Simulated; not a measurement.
**MgCdS2: further runs on a relaxed guess**

The task, for MgCdS2: see whether it has a gap, which orbitals make up the states near it and how charge is shared, tighten the relaxation, compute its phonons and get its elastic tensor.

Program: an electronic-structure code. Level of theory: DFT PBE, scalar-relativistic, plane waves, PAW. These are calculated values, not measurements.

## Step 1: The structure to begin with

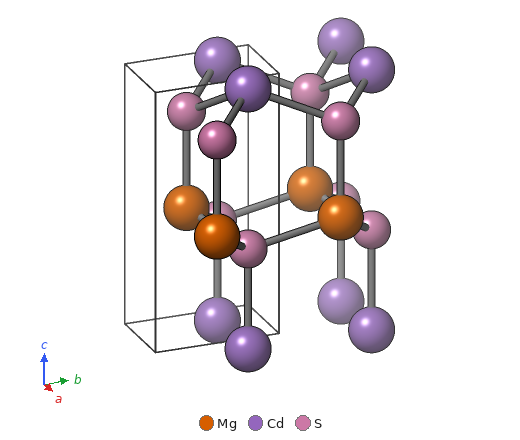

The starting structure, seen slightly off an axis (magnesium orange, cadmium purple, sulfur pink). 2×2×1 cells are drawn. Atoms on the faces are drawn again on the opposite ones.

As a file:

```cif
data_structure
_symmetry_space_group_name_H-M 'P3m1'
_symmetry_Int_Tables_number 156
_cell_length_a 4.1229
_cell_length_b 4.1229
_cell_length_c 6.6734
_cell_angle_alpha 90.000
_cell_angle_beta 90.000
_cell_angle_gamma 120.000
_cell_volume 98.24
loop_
_atom_site_label
_atom_site_type_symbol
_atom_site_symmetry_multiplicity
_atom_site_Wyckoff_symbol
_atom_site_fract_x
_atom_site_fract_y
_atom_site_fract_z
_atom_site_occupancy
Mg1 Mg 1 c 0.66667 0.33333 0.49563 1
Cd1 Cd 1 b 0.33333 0.66667 0.00193 1
S1 S 1 b 0.33333 0.66667 0.38634 1
S2 S 1 c 0.66667 0.33333 0.86610 1
```

It is the end of an earlier relaxation with the same method, from a generated guess; it needn't be the stable form of this composition. At a tolerance of 0.02 Å it has space group P3m1 (No. 156); it has 24.56 Å³/atom, an uncorrected energy of -1.04 eV/atom over the elements.

## Step 2: Static run: bands, density of states and charges

Input file input.yaml:

```yaml
crystal:
  lattice:
    - [4.1229410305, 0.0, 0.0]
    - [-2.0614705153, 3.5705716707, 0.0]
    - [0.0, 0.0, 6.6733839564]
  atoms:
    - { symbol: Mg, position: [0.6666666667, 0.3333333333, 0.4956322117] }
    - { symbol: Cd, position: [0.3333333333, 0.6666666667, 0.0019255824] }
    - { symbol: S, position: [0.3333333333, 0.6666666667, 0.3863374412] }
    - { symbol: S, position: [0.6666666667, 0.3333333333, 0.8661047646] }
basis:
  ecutwfc: 420
kpoints:
  mp_grid: { grid: [12, 12, 4] }
  band_path:
    path:
      - [[0.0, 0.0, 0.0], [0.5, 0.0, 0.0], [0.33333333, 0.33333333, 0.0], [0.0, 0.0, 0.0], [0.0, 0.0, 0.5], [0.5, 0.0, 0.5], [0.33333333, 0.33333333, 0.5], [0.0, 0.0, 0.5]]
      - [[0.5, 0.0, 0.5], [0.5, 0.0, 0.0]]
      - [[0.33333333, 0.33333333, 0.5], [0.33333333, 0.33333333, 0.0]]
    npoints: 14
hamiltonian:
  xc: pbe
scf:
  occupations: { method: gaussian, width: 0.02 }
  n_extra_bands: 10
output:
  forces: true
  stress: true
  eigenvalues: true
  populations: true
  dos: { projected: true, de: 0.02, nscf_kmesh: { grid: [18, 18, 6] } }
  bader: true
  write_density: true
  write_potential: true
  elf: true
  volumetric_format: npy
```

Started as:

```
> dft run input.yaml --threads 1 --pin off --max-ram 2560MiB --backend cpu --events-out ev --progress --plain --runs-dir out
```

The program printed:

```text
Warning: RAYON_NUM_THREADS=1 ignored (pool sized by the plan → 1); use --threads N
scf.n_extra_bands = 10 over 21 filled bands (N_el = 42.0): the run solves 31 bands
Engine: dft, x86_64-unknown-linux-gnu
Pseudopotentials: kind: paw
Pseudopotential: Mg, paw, valence charge 10, recommended cutoff 420 eV (normal), Mg.paw
Pseudopotential: Cd, paw, valence charge 20, recommended cutoff 420 eV (normal), Cd.paw
Pseudopotential: S, paw, valence charge 6, recommended cutoff 420 eV (normal), S.paw
Functional definition: PBE
  parameter kappa = 0.804
  parameter beta = 0.06672455060314922
  exchange = pbe_x(kappa = kappa, mu = beta*pi^2/3)
  correlation = pbe_c(beta = beta)
Crystal: 4 atoms, lattice volume = 98.241 Å³
Basis set: ecut = 420 eV, 1907 PW (Γ), exchange–correlation on 60×60×90 points (8 copies of the dense FFT grid, shifted against one another)
Bands: 31, of which v1, the nominal top of the filled ones, is band 21 counted from 1 (20 counted from 0)
Symmetry: 6 space group operations
Space group: P3m1 (ITA 156), of the structure as read, at distance tolerance 4.6e-5 Å
k-points: 69 of 576 (time reversal used)
Non-local potential: Mg, projectors of the file, l = 0: 3, l = 1: 2, l = 2: 1
Non-local potential: Cd, projectors of the file, l = 0: 3, l = 1: 2, l = 2: 2, l = 3: 1
Non-local potential: S, projectors of the file, l = 0: 2, l = 1: 2, l = 2: 2
PAW form: soft (Blöchl's): semilocal exchange-correlation on the pseudo side does not see the compensation charge
PAW one-centre angular grid: Mg, 110 points (default); XC on 64 Gauss nodes
PAW one-centre angular grid: Cd, 590 points (default); XC on 64 Gauss nodes
PAW one-centre angular grid: S, 110 points (default); XC on 64 Gauss nodes
Initial density: superposition of atomic densities (neutral atoms: chi_scale 0, normalization atom), corrected by the library's trained network
Initial wavefunctions: pseudopotential atomic-orbital guess
Functional: x = pbe(κ = 0.804, μ = 0.2195149727645171), c = pbe(β = 0.06672455060314922)
SCF iter   1: F=—  HF=-11986.545035 eV  |F-HF|=—  |Δ(HF+E_count)|=         —  Δρ=7.71e-4  dr2=1.98e-3  ethr=1.77e-3  ⟨swp⟩=6.1  Hψ=9769  notcnv=0  defer=6
preconditioner: auto → Resta (q_TF=auto, 2.368 Å⁻¹)  ε∞=3.3  [insulator: Δε(μ)=1.892 eV  Ē_g=12.620 eV  σ=0.020 eV  W_gap=1.00  n_scr=22 (ndim 8)  ℏωp=19.1 eV  f_vac=0.089  D(μ)=0.00/eV (n_scr^D=0)  ε∞_Penn≈3.3]
SCF iter   2: F=—  HF=-11986.545563 eV  |F-HF|=—  |Δ(HF+E_count)|=   5.28e-4  Δρ=4.00e-4  dr2=4.51e-4  ethr=4.72e-6  ⟨swp⟩=2.1  Hψ=3785  notcnv=0  defer=172
SCF iter   3: F=—  HF=-11986.545510 eV  |F-HF|=—  |Δ(HF+E_count)|=   5.30e-5  Δρ=1.81e-4  dr2=6.52e-5  ethr=1.07e-6  ⟨swp⟩=2.5  Hψ=2735  notcnv=0  defer=172
SCF iter   4: F=—  HF=-11986.545483 eV  |F-HF|=—  |Δ(HF+E_count)|=   2.71e-5  Δρ=6.71e-5  dr2=9.61e-6  ethr=1.55e-7  ⟨swp⟩=2.3  Hψ=3031  notcnv=0  defer=172
SCF iter   5: F=—  HF=-11986.545486 eV  |F-HF|=—  |Δ(HF+E_count)|=   2.66e-6  Δρ=2.49e-5  dr2=8.33e-7  ethr=2.29e-8  ⟨swp⟩=2.0  Hψ=2714  notcnv=0  defer=172
SCF iter   6: F=—  HF=-11986.545486 eV  |F-HF|=—  |Δ(HF+E_count)|=   6.58e-7  Δρ=9.80e-6  dr2=1.19e-7  ethr=1.98e-9  ⟨swp⟩=2.0  Hψ=2760  notcnv=0  defer=172
SCF iter   7: F=-11986.545486 eV  HF=-11986.545486 eV  |F-HF|=1.39e-8  |Δ(HF+E_count)|=   1.32e-7  Δρ=2.22e-6  dr2=7.41e-9  ethr=2.38e-10  ⟨swp⟩=12.7  Hψ=13713  notcnv=0
SCF 1 converged in 7 iterations: F = -11986.545486 eV  dr2 = 7.41e-9
NSCF: frozen V_eff on 129 k-points
NSCF: frozen V_eff on 202 k-points
SCF converged after 7 iterations
Free energy (F): -11986.545486 eV
Harris-Foulkes:  -11986.545486 eV  (|F-HF|=1.39e-8)
Internal energy: -11986.545486 eV  (E = F + TS)
E sigma→0 (E₀):  -11986.545486 eV
Fermi energy:    5.872499 eV
--- Per-component energies (eV) ---
  E_band       = -902.525058
  E_kinetic    = 794.608904
  E_local      = -6223.269154  (includes V_loc(G=0)·N_el)
  E_nonlocal   = 185.723606
  E_hartree    = 2676.749833
  E_xc         = -400.357372
  E_vxc        = -434.358951  (∫ρ·V_xc dr)
  E_paw        = -5576.772816  (= ΣΔE_a)
  E_vpaw       = -578.727828  (= ΣTr[D̂ρ^β])
  E_aug_tail   = 0.000014  (compensation charges beyond the density's cutoff)
  E_ewald      = -3443.228502
  E_smearing   = -0.000000  (= −TS)
  E_closure    = -0.000000  (closes the sum)
  Σ components = -11986.545486   (vs F -11986.545486, Δ=0.00e0)
--- Forces (eV/Å), atoms counted from 1 ---
  atom   1  Mg     0.00000000     0.00000000    -0.00146365
  atom   2  Cd    -0.00000000    -0.00000000    -0.00243263
  atom   3  S     -0.00000000    -0.00000000     0.00398742
  atom   4  S      0.00000000     0.00000000    -0.00008340
  max |Σ_I F_I| component: 7.74e-6 eV/Å
--- Stress (GPa, compression-positive) ---
       -0.012344       0.000000       0.000000
        0.000000      -0.012344       0.000000
        0.000000       0.000000      -0.007803
  P = ⅓ Tr σ = -0.0108 GPa (-0.108 kbar)
--- Band table (eV; the first three rows and the last of 69) ---
  k-point 0: bands = ["-96.1124", "-69.6003", "-57.1861", "-57.1861", "-57.1817", "-36.3600", "-36.3525", "-36.3525", "-6.9572", "-6.4060", "-2.4154", "-2.4154", "-2.0832", "-2.0490", "-2.0490", "1.1067", "3.9579", "3.9579", "4.7151", "4.9126", "4.9126", "6.8323", "8.6594", "11.7592", "11.7592", "12.0094", "12.6865", "12.6865", "13.2088", "14.3209", "14.3209"]
  k-point 1: bands = ["-96.1124", "-69.6003", "-57.1861", "-57.1861", "-57.1817", "-36.3600", "-36.3525", "-36.3525", "-6.8901", "-6.4791", "-2.4155", "-2.4155", "-2.1678", "-2.0496", "-2.0496", "1.5078", "3.9683", "4.0009", "4.0009", "4.8634", "4.8634", "7.5362", "8.7874", "11.5525", "11.7552", "11.7552", "12.4441", "12.4441", "12.6135", "14.7537", "14.7537"]
  k-point 2: bands = ["-96.1124", "-69.6003", "-57.1861", "-57.1861", "-57.1817", "-36.3600", "-36.3525", "-36.3525", "-6.7796", "-6.5958", "-2.4157", "-2.4157", "-2.2435", "-2.0503", "-2.0503", "2.1638", "3.1097", "4.0494", "4.0494", "4.8087", "4.8087", "8.1493", "8.9579", "11.0995", "11.8213", "11.8213", "12.0373", "12.1566", "12.1566", "15.5069", "15.5069"]
  k-point 68: bands = ["-96.1124", "-69.6002", "-57.1865", "-57.1864", "-57.1816", "-36.3599", "-36.3535", "-36.3532", "-6.4416", "-6.1897", "-2.2915", "-2.1137", "-2.1121", "-2.0656", "-1.6355", "1.1506", "1.8832", "2.5764", "2.8422", "3.8769", "4.0938", "9.2580", "10.2032", "10.6747", "11.3011", "11.8891", "12.3301", "13.3877", "14.6323", "14.6997", "15.0698"]
--- Löwdin populations: 4 sites ---
  site symbol       q [e]
     0     Mg      8.5802
     1     Cd     18.7372
     2      S      7.2330
     3      S      7.1358
  spilling = 0.007470 (of n_electrons = 42.000000)
--- Bader charges: 4 sites ---
  site symbol  charge [e]  shift [e]
     0     Mg      1.6354     0.0015
     1     Cd      0.8538     0.0034
     2      S     -1.4346     0.0003
     3      S     -1.0546     0.0022
  estimated error of the sums over rays = 3.5e-4 e
```

It took 40 s on 1 thread of AMD EPYC 9R45 (Zen 5), shared host; peak memory 0.68 GiB.

Site by site:

```
atom  Löwdin electrons  Bader charge (e)  Bader volume (Å³)
 Mg1              8.58             +1.64                7.0
 Cd2             18.74             +0.85               21.3
  S3              7.23             -1.43               38.1
  S4              7.14             -1.05               31.8
```

The Löwdin counts miss 0.31 of the 42 electrons, which the atomic orbitals do not span, so they are no charges.

bands.tsv at the labelled points (eV, zero at the valence-band top; the bands nearest the gap):

```
point  band 18  band 19  band 20  band 21  band 22  band 23  band 24  band 25
    Γ    -0.96    -0.20     0.00     0.00     1.92     3.75     6.85     6.85
    M    -2.32    -1.62    -1.24    -0.65     4.01     4.49     5.17     7.04
    K    -2.67    -1.74    -1.62    -1.50     4.60     5.26     6.48     6.83
    Γ    -0.96    -0.20     0.00     0.00     1.92     3.75     6.85     6.85
    A    -0.86    -0.86    -0.10    -0.10     3.24     4.04     6.19     6.91
    L    -1.35    -1.34    -1.00    -0.96     3.57     4.24     5.23     6.09
    H    -2.34    -2.07    -1.04    -0.82     4.34     5.29     5.76     6.39
    A    -0.86    -0.86    -0.10    -0.10     3.24     4.04     6.19     6.91
    L    -1.35    -1.34    -1.00    -0.96     3.57     4.24     5.23     6.09
    M    -2.32    -1.62    -1.24    -0.65     4.01     4.49     5.17     7.04
    H    -2.34    -2.07    -1.04    -0.82     4.34     5.29     5.76     6.39
    K    -2.67    -1.74    -1.62    -1.50     4.60     5.26     6.48     6.83
```

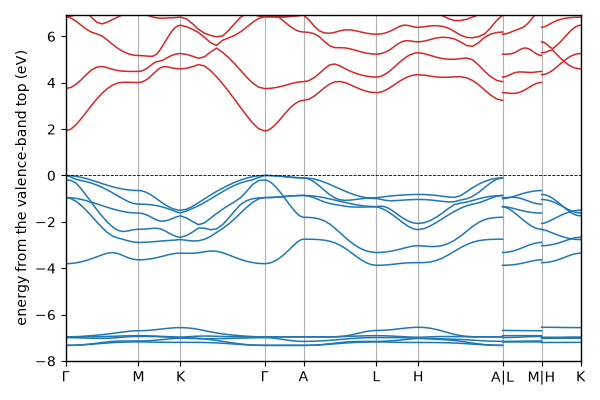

Bands along the path; filled bands blue, empty bands red. Deeper bands lie below the window drawn.

States per cell in windows of 1 eV, from dos.tsv and pdos.tsv (zero at the valence-band top):

```
from  to  total  Mg 3s  Cd 5s  Cd 4d  S 3p
  -7  -6   4.66   0.01   0.01   4.45  0.07
  -6  -5   0.00   0.00   0.00   0.00  0.00
  -5  -4   0.00   0.00   0.00   0.00  0.00
  -4  -3   2.32   0.14   0.46   0.04  1.61
  -3  -2   2.20   0.19   0.06   0.05  1.80
  -2  -1   4.42   0.04   0.04   0.10  4.07
  -1   0   3.06   0.00   0.01   0.13  2.83
   0   1   0.00   0.00   0.00   0.00  0.00
   1   2   0.00   0.00   0.00   0.00  0.00
   2   3   0.09   0.01   0.04   0.00  0.02
   3   4   1.00   0.07   0.40   0.00  0.21
   4   5   2.15   0.34   0.41   0.00  0.31
   5   6   2.45   0.21   0.17   0.00  0.20
   6   7   2.88   0.30   0.06   0.00  0.19
```

A further 25 or so states lie below the table's range.

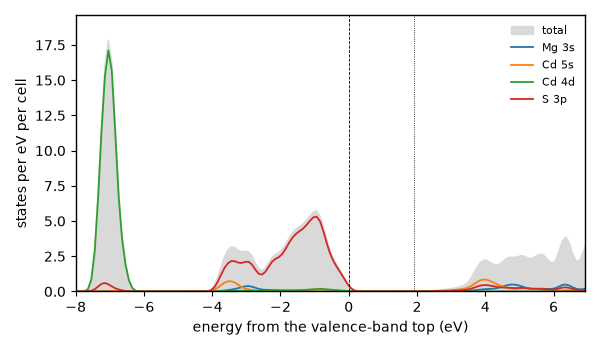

Total and projected density of states, smoothed over about 0.40 eV. The dotted line marks the lowest empty level found on the path.

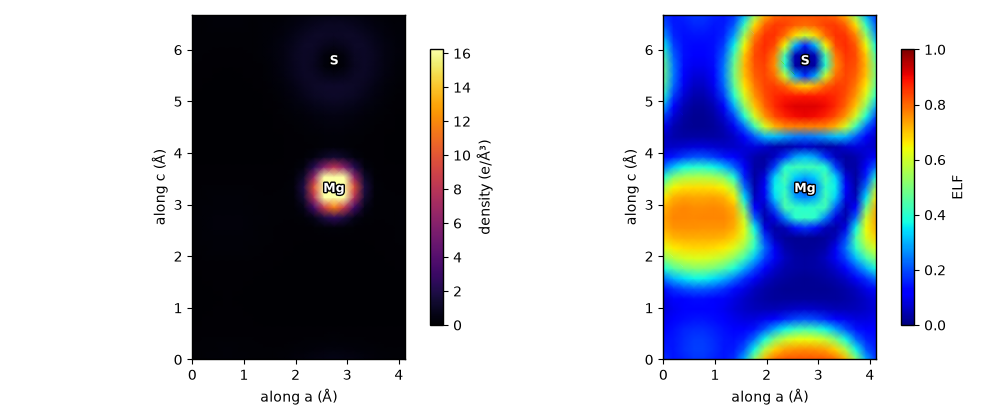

Density (left) and ELF (right) in a lattice plane of the grid's cell (edges 4.12 and 6.67 Å, at 0.333 of the third edge), which holds Mg and S. Only atoms in the plane are labelled; the density scale stops at 16.23 e/Å³. Both are smooth fields of the valence electrons: close to the nuclei they are not physical.

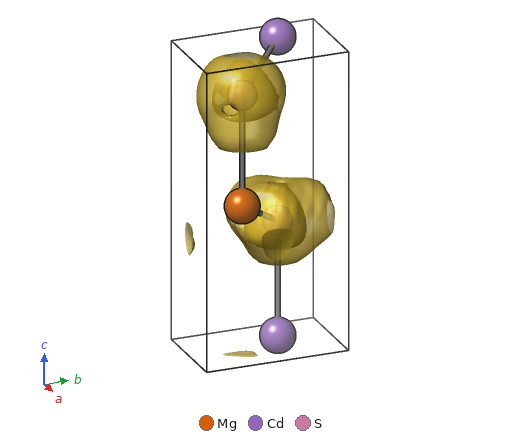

Surface of ELF = 0.82, drawn in one cell.

Maxima of ELF outside the ion cores: 0.92 on the S–Mg line, 0.9 Å from S; 0.88 in the shell around S, 0.7 Å from S.

## Step 3: The same system, input altered

Input file input.yaml:

```yaml
crystal:
  lattice:
    - [4.1229410305, 0.0, 0.0]
    - [-2.0614705153, 3.5705716707, 0.0]
    - [0.0, 0.0, 6.6733839564]
  atoms:
    - { symbol: Mg, position: [0.6666666667, 0.3333333333, 0.4956322117] }
    - { symbol: Cd, position: [0.3333333333, 0.6666666667, 0.0019255824] }
    - { symbol: S, position: [0.3333333333, 0.6666666667, 0.3863374412] }
    - { symbol: S, position: [0.6666666667, 0.3333333333, 0.8661047646] }
basis:
  ecutwfc: 420
kpoints:
  mp_grid: { grid: [12, 12, 4] }
hamiltonian:
  xc: pbe
scf:
  occupations: { method: gaussian, width: 0.02 }
  max_iter: 100
output:
  forces: true
  eigenvalues: true
  stress: true
total_charge: 6
```

Started as:

```
> dft run input.yaml --threads 1 --pin off --max-ram 2560MiB --backend cpu --events-out ev --progress --plain --runs-dir out
```

The program printed, shortened:

```text
Warning: RAYON_NUM_THREADS=1 ignored (pool sized by the plan → 1); use --threads N
[...]
[... 5 set-up lines as earlier in the session ...]
[...]
Crystal: 4 atoms, lattice volume = 98.241 Å³
[...]
  atom   1  Mg    -0.00000000     0.00000000    -0.50966654
  atom   2  Cd     0.00000000    -0.00000000     0.50766601
  atom   3  S     -0.00000000     0.00000000    -1.26444846
  atom   4  S      0.00000000     0.00000000     1.26639810
[...]
--- Stress (GPa, compression-positive) ---
        8.469144      -0.000000      -0.000000
       -0.000000       8.469144      -0.000000
       -0.000000      -0.000000       8.679282
  P = ⅓ Tr σ = 8.5392 GPa (85.392 kbar)
--- Band table (eV; the first three rows and the last of 69) ---
[... band rows left out ...]
[...]
```

Wall time 7.3 s (1 thread of AMD EPYC 9R45 (Zen 5), shared host); peak memory 0.46 GiB.

## Step 4: A look at that input

The program finished normally. That alone doesn't make the input a sound one.

In the input, total_charge is 6. The net charge is not the one intended, so the run treats another number of electrons.

To undo it: delete total_charge (the default then holds).

```
    run     ending   energy change  pressure (GPa)  gap (eV)  force (eV/Å)  cycles   time
 step 2  converged               -             0.0      1.92          0.00       7   40 s
altered  converged  not comparable             8.5      0.00          1.27      17  7.3 s
```

A change of charge puts the total energy on another scale; the pressure goes from 0.0 to 8.5 GPa, the Fermi level moves into a band, so no gap parts filled from empty levels (it was 1.92 eV) and the largest force goes from 0.00 to 1.27 eV/Å. A charged periodic cell is neutralised by a uniform background, so its energy and pressure also depend on the cell's size.

[end of part 1 of 4]
